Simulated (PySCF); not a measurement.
## C₄H₆F₄Si: NMR shielding calculation

The run: NMR shielding calculation of C₄H₆F₄Si. Method and program: GIAO PBE0/pcSseg-1 NMR shielding, non-relativistic, gas phase (PySCF 2.14.0).

The geometry comes from this level: GFN2-xTB. It belongs to a series of runs on one base structure; here: SiH2 inserted into a C-C bond. Figures and captions count atoms from 1; the log counts them from 0 in places.

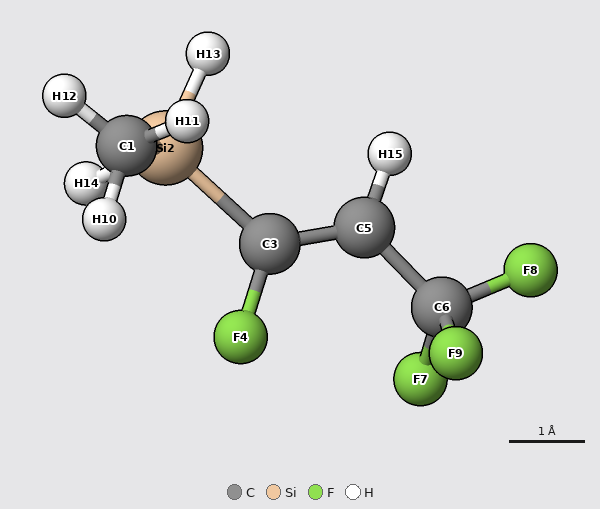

The structure (ball-and-stick view, seen at an oblique angle; atoms are numbered from 1 in the order of the input). Bond lengths as drawn: C–C 1.33 to 1.50 Å, C–F 1.34 Å, C–H 1.07 to 1.09 Å, C–Si 1.89 to 1.91 Å and H–Si 1.46 Å.

Input file:
```
{"job": {"kind": "nmr", "xc": "PBE0", "basis": "pcSseg-1"}, "charge": 0, "multiplicity": 1}
C     -2.501304    -0.393677     0.772955
Si    -1.532190     0.453882    -0.616642
C      0.265425    -0.174689    -0.472899
F      0.394059    -1.493730    -0.694871
C      1.346877     0.534678    -0.173636
C      2.723147    -0.046415    -0.063677
F      3.144871    -0.624686    -1.200637
F      3.629354     0.898478     0.237377
F      2.822899    -0.981779     0.897074
H     -2.425041    -1.475928     0.698795
H     -2.128385    -0.103886     1.752438
H     -3.554764    -0.133546     0.730689
H     -1.467551     1.908571    -0.469836
H     -1.995878     0.049068    -1.944234
H      1.274067     1.591648     0.008227
```

The first line tells a small driver script what to run in PySCF; the rest is the geometry in Å.

Launched with:
```bash
OMP_NUM_THREADS=1 python <driver script> task.json out
```

Log:
```
coarse grid: 14032 points
cycle   1  E = -843.9044091402  dE =  1.170e+00  |g| = 9.821e-01  |ddm| = 3.428e+00
cycle   2  E = -843.7516832245  dE =  1.527e-01  |g| = 1.429e+00  |ddm| = 1.322e+00
cycle   3  E = -844.0693561981  dE = -3.177e-01  |g| = 1.026e-01  |ddm| = 8.456e-01
cycle   4  E = -844.0707875298  dE = -1.431e-03  |g| = 5.988e-02  |ddm| = 1.211e-01
cycle   5  E = -844.0715364148  dE = -7.489e-04  |g| = 1.681e-02  |ddm| = 6.117e-02
cycle   6  E = -844.0715985200  dE = -6.211e-05  |g| = 3.357e-03  |ddm| = 1.695e-02
cycle   7  E = -844.0716009046  dE = -2.385e-06  |g| = 1.167e-03  |ddm| = 3.139e-03
final grid: 135408 points
cycle   8  E = -844.1484882819  dE = -4.505e-05  |g| = 8.325e-03  |ddm| = 2.605e-02
cycle   9  E = -844.1484777148  dE =  1.057e-05  |g| = 1.162e-02  |ddm| = 1.398e-02
cycle  10  E = -844.1485029025  dE = -2.519e-05  |g| = 9.740e-04  |ddm| = 7.873e-03
cycle  11  E = -844.1485030553  dE = -1.528e-07  |g| = 3.209e-04  |ddm| = 9.899e-04
cycle  12  E = -844.1485030725  dE = -1.726e-08  |g| = 1.030e-04  |ddm| = 3.249e-04
cycle  13  E = -844.1485030745  dE = -1.936e-09  |g| = 3.457e-05  |ddm| = 1.038e-04
cycle  14  E = -844.1485030747  dE = -2.663e-10  |g| = 1.006e-05  |ddm| = 3.437e-05
```

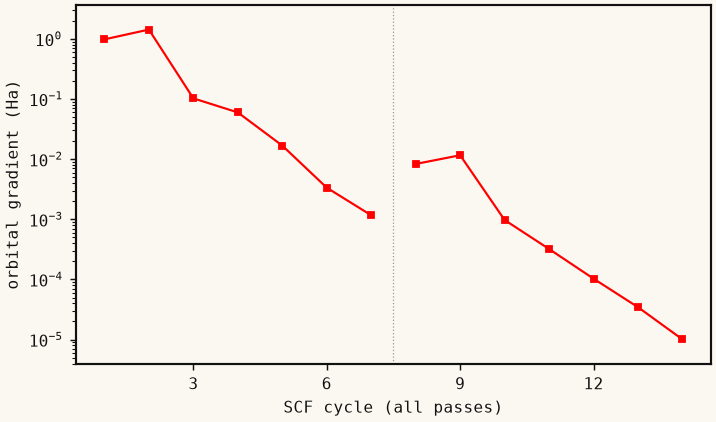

Convergence of the self-consistent field: orbital gradient against the SCF cycle. The dotted line marks the change from a coarse to the final integration grid. The first 7 cycles use a coarse grid, the final grid takes over at cycle 8, and the field converges after 14 cycles in all.

```
converged SCF energy = -844.1485030747

GIAO shielding tensors (ppm)
atom      isotropic    diamagn.    paramagn.     s11        s22        s33       span
  0 C      194.098     253.009     -58.912    190.158    193.769    198.367      8.208
  1 Si     395.754     881.301    -485.547    370.242    399.332    417.689     47.447
  2 C        0.351     254.644    -254.293   -104.330     29.054     76.329    180.659
  3 F      255.219     475.609    -220.391    117.128    195.266    453.262    336.134
  4 C       65.129     260.709    -195.580    -43.534    108.915    130.007    173.541
  5 C       55.964     241.989    -186.026     49.945     56.969     60.977     11.032
  6 F      238.142     472.305    -234.164    165.991    217.874    330.559    164.568
  7 F      249.714     469.675    -219.961    181.655    218.839    348.648    166.993
  8 F      237.365     475.076    -237.711    165.272    216.149    330.674    165.403
  9 H       30.975      30.700       0.275     26.107     29.127     37.691     11.584
 10 H       31.273      31.366      -0.093     26.781     28.933     38.105     11.324
 11 H       31.430      27.621       3.809     26.811     27.764     39.714     12.903
 12 H       27.484      29.961      -2.476     24.075     26.426     31.952      7.877
 13 H       27.176      29.067      -1.892     23.962     25.440     32.125      8.163
 14 H       26.076      33.070      -6.994     23.821     24.192     30.215      6.394
```

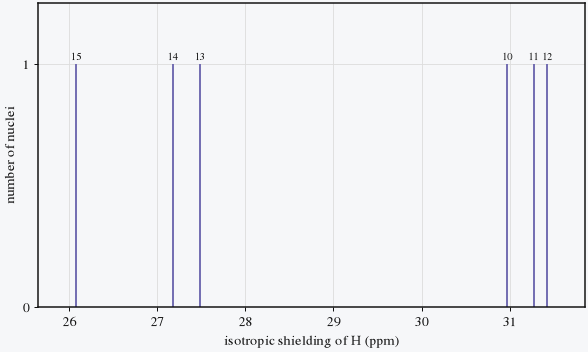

Isotropic shieldings of the hydrogen nuclei in this fixed geometry, labelled by atom number; shielding grows to the right, so chemical shift grows to the left. The least shielded is H15 (26.1 ppm), the most shielded H12 (31.4 ppm).

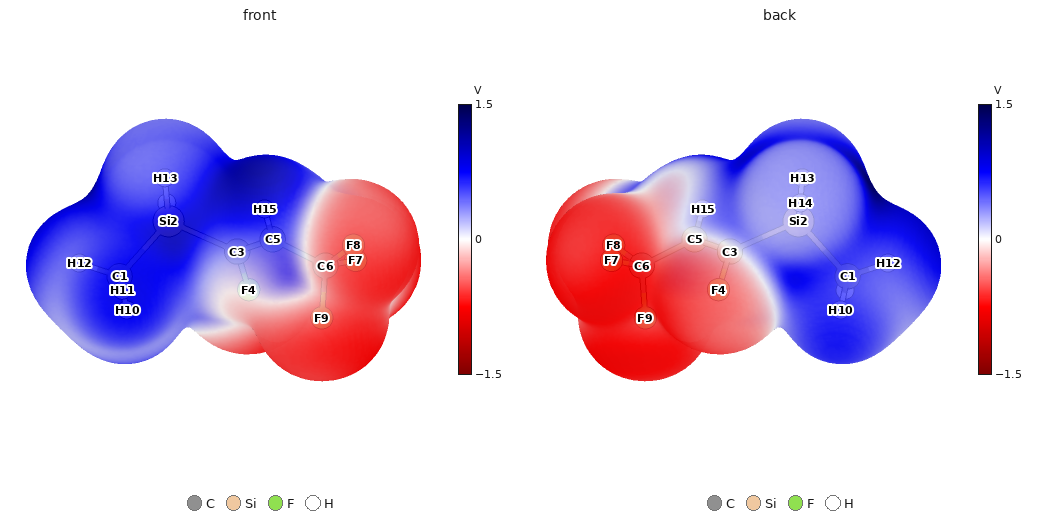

The electrostatic potential painted on the density surface at 0.001 e/bohr³, seen at a tilt and from behind; red is negative and blue positive. A positive charge is drawn to the negative regions and a negative charge to the positive ones. Its dipole moment is 3.97 D.

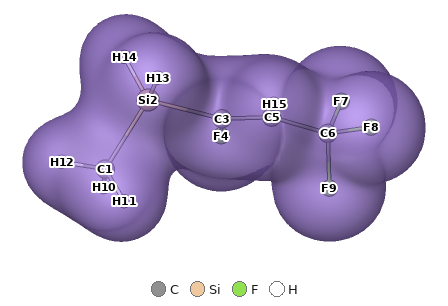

Isosurface of the total electron density at 0.05 e/Å³ (purple), seen at a tilt. At this value the surface is in one piece. On the grid the lowest density along these lines, outside the cores, is 2.3 e/Å³ (C–C, 1.33 Å), 1.9 e/Å³ (C–F, 1.34 Å), 0.79 e/Å³ (C–Si, 1.89 Å) and 1.9 e/Å³ (C–H, 1.07 Å).

Results in brief:

```csv
quantity,value
outcome,converged
total energy,−844.148503 hartree
HOMO,−8.32 eV
LUMO,−1.07 eV
dipole moment,3.97 D
"isotropic shielding, C",0.4 to 194.1 ppm
"isotropic shielding, Si",395.8 ppm
"isotropic shielding, F",237.4 to 255.2 ppm
"isotropic shielding, H",26.1 to 31.4 ppm
hardware,"1 CPU thread, shared host"
wall time,67 s
peak memory,0.83 GiB
```

Hardware: one thread of Arm Neoverse N1. The machine was shared with other jobs.
